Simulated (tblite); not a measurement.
## Geometry relaxation of C₃H₁₂BNSi (part 1 of 3)

System: C₃H₁₂BNSi, SMILES CB[SiH2]NCC.
Method: GFN2-xTB geometry optimisation, gas phase (tblite 0.8.0).

It belongs to a series of runs on one base structure; here: H on N replaced by C2H5.

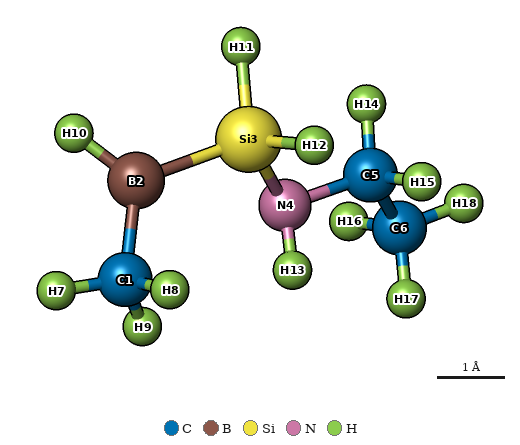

The starting structure (ball-and-stick view, seen at a tilt; atoms are numbered from 1 in the order of the input).

Input
```
{"job": {"kind": "relax", "xc": "GFN2-xTB", "basis": "xTB"}, "charge": 0, "multiplicity": 1}
C      2.981200    -0.840800     0.392300
B      2.396500     0.640200     0.247800
Si     0.712500     0.940400    -0.625900
N     -0.595100     0.058000     0.228900
C     -1.877700     0.271100    -0.425700
C     -2.999900    -0.419200     0.335200
H      3.948200    -0.809000     0.918300
H      3.120100    -1.271200    -0.612100
H      2.263800    -1.464900     0.971000
H      3.003500     1.548700     0.700400
H      0.402000     2.382100    -0.619900
H      0.784800     0.464600    -2.016300
H     -0.361700    -0.963800     0.167100
H     -2.101500     1.360700    -0.474900
H     -1.854400    -0.121500    -1.469300
H     -3.043800    -0.025400     1.388400
H     -2.818200    -1.511600     0.371500
H     -3.969000    -0.232000    -0.161900
```

The first line tells a small driver script what to run in tblite; the rest is the geometry in Å.

Run as:
```bash
OMP_NUM_THREADS=1 python <driver script> task.json out
```

Log
```
step      E/eV     max force
  0    -500.71670    1.562
  1    -500.84034    1.019
  2    -500.91569    0.564
  3    -500.93919    0.426
  4    -500.96924    0.403
  5    -500.98909    0.375
  6    -501.01428    0.309
  7    -501.02786    0.302
  8    -501.03904    0.226
  9    -501.04683    0.193
 10    -501.05252    0.164
 11    -501.05629    0.171
 12    -501.05942    0.148
 13    -501.06238    0.142
 14    -501.06491    0.130
 15    -501.06718    0.120
 16    -501.06974    0.142
 17    -501.07246    0.166
 18    -501.07450    0.107
 19    -501.07565    0.082
 20    -501.07641    0.063
 21    -501.07732    0.089
 22    -501.07847    0.099
 23    -501.07949    0.089
 24    -501.08021    0.061
 25    -501.08086    0.072
 26    -501.08171    0.093
 27    -501.08275    0.091
 28    -501.08378    0.089
 29    -501.08465    0.069
 30    -501.08545    0.087
 31    -501.08635    0.086
 32    -501.08726    0.069
 33    -501.08805    0.069
 34    -501.08871    0.054
 35    -501.08933    0.059
 36    -501.08988    0.051
 37    -501.09039    0.052
 38    -501.09089    0.060
 39    -501.09147    0.081
 40    -501.09223    0.081
 41    -501.09329    0.072
 42    -501.09482    0.105
 43    -501.09703    0.134
 44    -501.09996    0.139
 45    -501.10330    0.134
 46    -501.10666    0.139
 47    -501.10983    0.172
 48    -501.11242    0.146
 49    -501.11408    0.097
 50    -501.11501    0.063
 51    -501.11559    0.078
 52    -501.11621    0.165
 53    -501.11692    0.131
 54    -501.11830    0.047
 55    -501.11871    0.048
 56    -501.11945    0.071
 57    -501.11998    0.075
 58    -501.12093    0.067
 59    -501.12180    0.048
 60    -501.12243    0.050
 61    -501.12283    0.052
 62    -501.12321    0.046
 63    -501.12362    0.048
 64    -501.12401    0.049
 65    -501.12433    0.041
 66    -501.12458    0.040
 67    -501.12484    0.043
 68    -501.12519    0.041
 69    -501.12554    0.045
 70    -501.12585    0.036
 71    -501.12613    0.039
 72    -501.12646    0.047
 73    -501.12685    0.051
 74    -501.12728    0.058
 75    -501.12772    0.047
 76    -501.12817    0.057
 77    -501.12860    0.044
 78    -501.12893    0.031
 79    -501.12915    0.029
 80    -501.12934    0.037
 81    -501.12960    0.041
 82    -501.13000    0.046
 83    -501.13057    0.061
 84    -501.13115    0.056
 85    -501.13159    0.045
 86    -501.13191    0.037
 87    -501.13222    0.038
 88    -501.13244    0.027
 89    -501.13257    0.023
 90    -501.13265    0.026
 91    -501.13273    0.022
 92    -501.13281    0.018
 93    -501.13289    0.020
 94    -501.13298    0.019
 95    -501.13309    0.030
 96    -501.13323    0.027
 97    -501.13340    0.036
 98    -501.13357    0.024
 99    -501.13373    0.025
100    -501.13390    0.044
101    -501.13409    0.051
102    -501.13429    0.033
103    -501.13444    0.024
104    -501.13453    0.021
105    -501.13464    0.022
106    -501.13475    0.026
107    -501.13489    0.028
108    -501.13504    0.035
109    -501.13517    0.029
110    -501.13526    0.020
111    -501.13534    0.024
112    -501.13542    0.021
113    -501.13552    0.020
114    -501.13561    0.019
115    -501.13568    0.016
116    -501.13573    0.015
117    -501.13579    0.018
118    -501.13585    0.025
119    -501.13592    0.017
120    -501.13600    0.021
121    -501.13608    0.020
122    -501.13617    0.019
123    -501.13624    0.020
124    -501.13632    0.023
125    -501.13641    0.023
126    -501.13652    0.025
127    -501.13663    0.022
128    -501.13670    0.020
129    -501.13676    0.021
130    -501.13682    0.021
131    -501.13689    0.023
132    -501.13695    0.023
133    -501.13698    0.013
134    -501.13700    0.010
135    -501.13702    0.009
```

Trajectory as extended XYZ (Å, eV, eV/Å), 27 of the 136 frames kept, from step=0 to step=135
```
18
Properties=species:S:1:pos:R:3:forces:R:3 step=0 energy=-500.71670
C     2.9812   -0.8408    0.3923   -0.0330   0.7090   0.2790
B     2.3965    0.6402    0.2478    0.5590  -0.5310   0.5530
Si    0.7125    0.9404   -0.6259   -0.4390  -0.1950   0.6820
N    -0.5951    0.0580    0.2289    0.9040  -0.2440  -1.2500
C    -1.8777    0.2711   -0.4257   -0.3600   0.0050  -0.1920
C    -2.9999   -0.4192    0.3352   -0.3620  -0.1040   0.7030
H     3.9482   -0.8090    0.9183   -0.3710  -0.4490  -0.2490
H     3.1201   -1.2712   -0.6121   -0.0770  -0.0650   0.5560
H     2.2638   -1.4649    0.9710    0.6150   0.2660  -0.5280
H     3.0035    1.5487    0.7004   -0.0200  -0.2340  -0.1430
H     0.4020    2.3821   -0.6199   -0.3610  -0.1070  -0.1630
H     0.7848    0.4646   -2.0163   -0.1540   0.1400  -0.3440
H    -0.3617   -0.9638    0.1671   -0.4460   1.1240   0.3640
H    -2.1015    1.3607   -0.4749    0.3540  -0.6290   0.0450
H    -1.8544   -0.1215   -1.4693   -0.1330   0.2770   0.3550
H    -3.0438   -0.0254    1.3884    0.0100  -0.4380  -1.0300
H    -2.8182   -1.5116    0.3715   -0.1660   0.6040   0.0420
H    -3.9690   -0.2320   -0.1619    0.4790  -0.1280   0.3190
18
Properties=species:S:1:pos:R:3:forces:R:3 step=5 energy=-500.98909
C     3.0007   -0.8066    0.4085    0.0540  -0.1310   0.1280
B     2.4065    0.6288    0.2961    0.1810  -0.0230   0.0330
Si    0.7349    0.9424   -0.6134   -0.2350  -0.0390  -0.1400
N    -0.5806    0.0786    0.1262    0.2820  -0.1350   0.1750
C    -1.8917    0.2579   -0.4372   -0.0190   0.1160  -0.2060
C    -2.9952   -0.4243    0.3414   -0.1470  -0.0610   0.2370
H     3.9557   -0.8682    0.9155    0.1770  -0.0580   0.0710
H     3.1108   -1.2762   -0.5635    0.0530   0.0070  -0.2120
H     2.3065   -1.4556    0.9339   -0.1110  -0.1150   0.1650
H     3.0231    1.5348    0.6928    0.1470   0.1210   0.0950
H     0.3419    2.3596   -0.6410   -0.2000   0.0120  -0.0580
H     0.7696    0.5071   -2.0369    0.0790   0.1900  -0.1290
H    -0.3961   -0.9136    0.2239   -0.0140   0.0520   0.2020
H    -2.0691    1.3278   -0.4675   -0.0990   0.2350  -0.0360
H    -1.8951   -0.1048   -1.4675   -0.2080  -0.0640  -0.3060
H    -3.0465   -0.0444    1.3593    0.0620   0.0060   0.0050
H    -2.8325   -1.4968    0.3838    0.0300  -0.1090   0.0030
H    -3.9517   -0.2403   -0.1394   -0.0350  -0.0030  -0.0270
18
Properties=species:S:1:pos:R:3:forces:R:3 step=10 energy=-501.05252
C     3.0226   -0.8288    0.4330   -0.0410   0.0550  -0.0340
B     2.4395    0.6266    0.3118   -0.1050   0.0310  -0.1050
Si    0.7393    0.9439   -0.6315    0.0990   0.0080  -0.0410
N    -0.5785    0.0765    0.0895   -0.0770   0.0300  -0.0690
C    -1.9040    0.2612   -0.4656   -0.0210  -0.0340   0.0380
C    -2.9941   -0.4304    0.3490    0.0440   0.0360  -0.0790
H     3.9898   -0.9165    0.9272   -0.0690   0.0080  -0.0010
H     3.1199   -1.2653   -0.5643    0.0190   0.0040   0.0550
H     2.3149   -1.4760    0.9546    0.0650  -0.0150   0.0170
H     3.0647    1.5427    0.7098   -0.0310  -0.1310  -0.0270
H     0.2570    2.3430   -0.6652   -0.0010  -0.0790   0.0370
H     0.7872    0.5833   -2.0854    0.1150   0.0970   0.0660
H    -0.4122   -0.8955    0.3103   -0.0340   0.0030   0.0430
H    -2.0767    1.3417   -0.4789   -0.0660  -0.1010  -0.0510
H    -1.9628   -0.0980   -1.5085    0.0380   0.0360   0.1080
H    -3.0296   -0.0466    1.3640    0.0620   0.0330   0.0310
H    -2.8316   -1.5066    0.3919    0.0560   0.0320  -0.0260
H    -3.9542   -0.2491   -0.1267   -0.0550  -0.0140   0.0370
18
Properties=species:S:1:pos:R:3:forces:R:3 step=16 energy=-501.06974
C     3.0169   -0.8307    0.4350    0.0110  -0.0700  -0.0090
B     2.4278    0.6180    0.2956    0.0330  -0.0590   0.0680
Si    0.7410    0.9422   -0.6434    0.0100   0.0120   0.0730
N    -0.5812    0.0802    0.0667   -0.1370   0.0300  -0.0240
C    -1.9126    0.2609   -0.4750   -0.0560  -0.0090  -0.0260
C    -2.9917   -0.4290    0.3522    0.0720   0.0070  -0.0450
H     3.9812   -0.9117    0.9342   -0.0020   0.0750  -0.0050
H     3.1278   -1.2688   -0.5586   -0.0070  -0.0460   0.0140
H     2.3292   -1.4894    0.9659   -0.0450  -0.0200  -0.0270
H     3.0691    1.5116    0.7038   -0.0250   0.0500  -0.0330
H     0.2277    2.3213   -0.6551   -0.0070   0.0990   0.0340
H     0.8454    0.6420   -2.0960    0.0510  -0.0120  -0.0960
H    -0.4324   -0.8773    0.3518   -0.0010   0.0090  -0.0140
H    -2.1060    1.3362   -0.4992    0.0370  -0.0130  -0.0190
H    -1.9733   -0.1010   -1.5133    0.0110  -0.0260   0.0180
H    -3.0004   -0.0390    1.3673    0.0100  -0.0300  -0.0110
H    -2.8108   -1.5026    0.3862   -0.0200   0.0150   0.0350
H    -3.9665   -0.2568   -0.1029    0.0630  -0.0130   0.0660
18
Properties=species:S:1:pos:R:3:forces:R:3 step=21 energy=-501.07732
C     3.0129   -0.8420    0.4350   -0.0170   0.0150   0.0190
B     2.4177    0.6046    0.3002    0.0000   0.0070  -0.0190
Si    0.7381    0.9483   -0.6413   -0.0400   0.0360  -0.0180
N    -0.5942    0.0901    0.0553    0.0880  -0.0090   0.0050
C    -1.9222    0.2603   -0.4873    0.0290   0.0070  -0.0180
C    -2.9827   -0.4300    0.3538   -0.0420  -0.0200   0.0610
H     3.9769   -0.8916    0.9374   -0.0070  -0.0510   0.0030
H     3.1309   -1.2877   -0.5540    0.0140  -0.0060   0.0080
H     2.3255   -1.5032    0.9636    0.0140  -0.0180   0.0130
H     3.0614    1.5058    0.6894   -0.0080   0.0120  -0.0040
H     0.2221    2.3318   -0.6373    0.0320   0.0150   0.0080
H     0.8873    0.6675   -2.1053   -0.0180   0.0180   0.0600
H    -0.4460   -0.8620    0.3596    0.0090   0.0190  -0.0290
H    -2.1141    1.3341   -0.5176   -0.0220   0.0280  -0.0480
H    -1.9754   -0.1137   -1.5190   -0.0460  -0.0280  -0.0560
H    -2.9796   -0.0411    1.3688    0.0370   0.0020   0.0160
H    -2.8020   -1.5024    0.3916    0.0080  -0.0270   0.0070
H    -3.9655   -0.2624   -0.0779   -0.0310  -0.0010  -0.0080
18
Properties=species:S:1:pos:R:3:forces:R:3 step=26 energy=-501.08171
C     3.0071   -0.8496    0.4410    0.0160  -0.0140  -0.0040
B     2.4127    0.5986    0.2978   -0.0080   0.0080   0.0090
Si    0.7348    0.9667   -0.6399    0.0450  -0.0110   0.0230
N    -0.5962    0.0979    0.0372   -0.0840   0.0090  -0.0390
C    -1.9287    0.2570   -0.5025   -0.0360  -0.0290   0.0020
C    -2.9786   -0.4333    0.3625    0.0480   0.0210  -0.0530
H     3.9709   -0.9000    0.9431    0.0100  -0.0030   0.0370
H     3.1369   -1.3005   -0.5446   -0.0250   0.0260  -0.0160
H     2.3276   -1.5200    0.9682   -0.0260   0.0210   0.0090
H     3.0546    1.5059    0.6775    0.0280  -0.0250   0.0040
H     0.2264    2.3519   -0.6225    0.0190   0.0180   0.0040
H     0.9079    0.6967   -2.0978   -0.0370   0.0230  -0.0300
H    -0.4475   -0.8478    0.3573    0.0290  -0.0130  -0.0280
H    -2.1261    1.3319   -0.5514   -0.0140  -0.0620   0.0020
H    -1.9961   -0.1308   -1.5323    0.0140  -0.0180   0.0540
H    -2.9500   -0.0427    1.3767   -0.0020   0.0140  -0.0090
H    -2.7949   -1.5068    0.4003    0.0030   0.0320  -0.0080
H    -3.9696   -0.2687   -0.0554    0.0210   0.0020   0.0440
18
Properties=species:S:1:pos:R:3:forces:R:3 step=31 energy=-501.08635
C     3.0032   -0.8581    0.4496   -0.0370   0.0210   0.0220
B     2.4094    0.5918    0.3011    0.0320  -0.0050   0.0140
Si    0.7348    0.9850   -0.6331   -0.0150   0.0020  -0.0390
N    -0.6057    0.1059    0.0111    0.0790   0.0010   0.0350
C    -1.9405    0.2454   -0.5210    0.0360   0.0080  -0.0050
C    -2.9690   -0.4333    0.3691   -0.0430  -0.0240   0.0530
H     3.9633   -0.9127    0.9623   -0.0330   0.0130  -0.0380
H     3.1322   -1.3018   -0.5402    0.0040   0.0080   0.0370
H     2.3187   -1.5257    0.9747   -0.0240   0.0050  -0.0200
H     3.0607    1.4971    0.6675    0.0410  -0.0050   0.0190
H     0.2497    2.3804   -0.6030    0.0010  -0.0230   0.0210
H     0.9053    0.7343   -2.0950   -0.0130   0.0290  -0.0310
H    -0.4358   -0.8367    0.3306   -0.0300  -0.0190  -0.0210
H    -2.1487    1.3143   -0.5887    0.0000   0.0370  -0.0140
H    -2.0134   -0.1661   -1.5379    0.0060  -0.0330  -0.0430
H    -2.9174   -0.0369    1.3802    0.0200   0.0080   0.0010
H    -2.7844   -1.5049    0.4058    0.0000  -0.0350   0.0250
H    -3.9710   -0.2716   -0.0181   -0.0250   0.0130  -0.0150
18
Properties=species:S:1:pos:R:3:forces:R:3 step=36 energy=-501.08988
C     2.9895   -0.8591    0.4599   -0.0020  -0.0060  -0.0190
B     2.4123    0.5934    0.3039   -0.0250   0.0330  -0.0300
Si    0.7389    0.9953   -0.6384   -0.0070  -0.0010   0.0040
N    -0.6032    0.1100   -0.0003   -0.0220  -0.0160  -0.0330
C    -1.9425    0.2361   -0.5328    0.0050  -0.0140   0.0060
C    -2.9650   -0.4360    0.3776    0.0400   0.0200  -0.0210
H     3.9492   -0.9168    0.9692   -0.0080  -0.0090   0.0450
H     3.1272   -1.2987   -0.5291   -0.0190  -0.0180  -0.0300
H     2.2996   -1.5274    0.9750   -0.0210   0.0010   0.0060
H     3.0813    1.4873    0.6684   -0.0040   0.0130   0.0000
H     0.2659    2.3927   -0.5814   -0.0260  -0.0070   0.0180
H     0.8965    0.7716   -2.1071    0.0050   0.0150   0.0050
H    -0.4338   -0.8384    0.3029    0.0150  -0.0060  -0.0010
H    -2.1617    1.3033   -0.6184    0.0390  -0.0300  -0.0070
H    -2.0182   -0.1980   -1.5429    0.0180   0.0180   0.0290
H    -2.8903   -0.0298    1.3833   -0.0030  -0.0060   0.0060
H    -2.7804   -1.5089    0.4191   -0.0270   0.0230   0.0220
H    -3.9740   -0.2704    0.0060    0.0420  -0.0100   0.0000
18
Properties=species:S:1:pos:R:3:forces:R:3 step=42 energy=-501.09482
C     2.9618   -0.8636    0.4658   -0.0300   0.0140   0.0170
B     2.4117    0.6015    0.2920    0.0210  -0.0440   0.0090
Si    0.7385    1.0185   -0.6483    0.0690   0.0090   0.0580
N    -0.5904    0.0986   -0.0395   -0.0050  -0.0080   0.0240
C    -1.9349    0.2123   -0.5524   -0.0100  -0.0070  -0.0080
C    -2.9423   -0.4325    0.3943   -0.0080  -0.0140  -0.0190
H     3.9061   -0.9320    1.0066   -0.0330  -0.0150  -0.0770
H     3.1067   -1.3081   -0.5228    0.0310   0.0110   0.0760
H     2.2545   -1.5215    0.9728   -0.0370   0.0350  -0.0330
H     3.1013    1.4807    0.6617   -0.0660  -0.0080  -0.0450
H     0.2569    2.4073   -0.5301   -0.0480   0.0270   0.0030
H     0.8949    0.8532   -2.1219    0.0100   0.0060  -0.0240
H    -0.4172   -0.8461    0.2665    0.0780  -0.0670   0.0210
H    -2.1529    1.2752   -0.6716    0.0090   0.0190   0.0420
H    -2.0215   -0.2458   -1.5494   -0.0240  -0.0440  -0.0040
H    -2.8429   -0.0163    1.3935    0.0030   0.0520  -0.0120
H    -2.7831   -1.5073    0.4571    0.0710  -0.0210  -0.0190
H    -3.9559   -0.2678    0.0407   -0.0310   0.0570  -0.0110
18
Properties=species:S:1:pos:R:3:forces:R:3 step=47 energy=-501.10983
C     2.8782   -0.8650    0.4775   -0.0140   0.0020   0.0150
B     2.4110    0.6143    0.2573   -0.0610   0.0690   0.0290
Si    0.7432    1.0728   -0.6527   -0.1600  -0.0370  -0.0520
N    -0.5334    0.0414   -0.1049   -0.0080  -0.0250   0.0100
C    -1.8925    0.1444   -0.5810    0.0060   0.0100   0.0000
C    -2.8935   -0.4212    0.4252    0.0210   0.0400   0.0020
H     3.7822   -0.9746    1.0712    0.0470  -0.0380  -0.0070
H     3.0599   -1.3279   -0.4938    0.0220  -0.0370   0.0090
H     2.1012   -1.4677    0.9452   -0.0300  -0.0520   0.0000
H     3.1101    1.4794    0.6247    0.0850   0.0490  -0.0140
H     0.2053    2.4315   -0.4051    0.0030  -0.0870  -0.0280
H     0.8734    1.0264   -2.1441    0.0090   0.0390   0.0910
H    -0.3185   -0.9083    0.1676    0.0160   0.0800  -0.0390
H    -2.0931    1.2040   -0.7500   -0.0030  -0.0010   0.0210
H    -2.0171   -0.3672   -1.5490   -0.0070  -0.0130   0.0400
H    -2.7524    0.0457    1.3989    0.0150  -0.0030  -0.0640
H    -2.7619   -1.4974    0.5382   -0.0040   0.0560  -0.0240
H    -3.9108   -0.2244    0.0899    0.0620  -0.0520   0.0130
18
Properties=species:S:1:pos:R:3:forces:R:3 step=52 energy=-501.11621
C     2.8318   -0.8705    0.4927   -0.0160  -0.0010  -0.0080
B     2.3998    0.6217    0.2499    0.0130  -0.0070  -0.0050
Si    0.7303    1.1027   -0.6604    0.1150  -0.0100   0.1180
N    -0.5159    0.0223   -0.1604   -0.0560   0.0160   0.0060
C    -1.8834    0.1085   -0.6079   -0.0080   0.0170  -0.0070
C    -2.8594   -0.4112    0.4442    0.0270  -0.0170  -0.0410
H     3.7188   -1.0047    1.1098   -0.0110   0.0240   0.0010
H     3.0396   -1.3449   -0.4695   -0.0160   0.0220   0.0100
H     2.0285   -1.4594    0.9352   -0.0030  -0.0250   0.0020
H     3.1350    1.4721    0.5922    0.0010  -0.0050  -0.0420
H     0.1760    2.4330   -0.3399   -0.0430   0.0170  -0.0100
H     0.8816    1.1575   -2.1403   -0.0080  -0.0090  -0.0300
H    -0.2740   -0.9161    0.1160   -0.0060  -0.0460  -0.0200
H    -2.0855    1.1607   -0.8113   -0.0100   0.0190  -0.0140
H    -2.0317   -0.4457   -1.5475   -0.0080   0.0060   0.0000
H    -2.6769    0.0816    1.3946    0.0110   0.0180   0.0280
H    -2.7390   -1.4841    0.5773    0.0230  -0.0220   0.0340
H    -3.8845   -0.2170    0.1402   -0.0050   0.0050  -0.0230
18
Properties=species:S:1:pos:R:3:forces:R:3 step=57 energy=-501.11998
C     2.7917   -0.8751    0.5051    0.0080   0.0020   0.0270
B     2.3991    0.6249    0.2469    0.0080  -0.0200  -0.0060
Si    0.7321    1.1241   -0.6410   -0.0440   0.0410  -0.0450
N    -0.5032    0.0095   -0.1944    0.0040  -0.0140  -0.0100
C    -1.8744    0.0861   -0.6273   -0.0060  -0.0030  -0.0010
C    -2.8298   -0.4047    0.4559   -0.0100  -0.0060   0.0140
H     3.6633   -1.0174    1.1418   -0.0030  -0.0140  -0.0070
H     3.0155   -1.3495   -0.4540    0.0060   0.0350   0.0160
H     1.9722   -1.4589    0.9265    0.0170   0.0210   0.0000
H     3.1590    1.4678    0.5494    0.0330  -0.0350  -0.0180
H     0.1461    2.4336   -0.2945   -0.0220   0.0310   0.0360
H     0.8782    1.2420   -2.1218    0.0180  -0.0320   0.0120
H    -0.2452   -0.9326    0.0537   -0.0190  -0.0400  -0.0050
H    -2.0817    1.1312   -0.8600    0.0010   0.0080   0.0030
H    -2.0396   -0.4990   -1.5440    0.0170   0.0120  -0.0380
H    -2.6207    0.1112    1.3895   -0.0250   0.0140   0.0070
H    -2.7122   -1.4747    0.6176    0.0270   0.0020   0.0060
H    -3.8592   -0.2119    0.1657   -0.0100  -0.0020   0.0080
```

Cost: the GFN2-xTB geometry optimisation behind this (18 atoms in its input) needed 1.1 s on one thread of Intel Xeon at 2.7 GHz, with a peak memory of 0.18 GiB. The host was shared with other jobs.
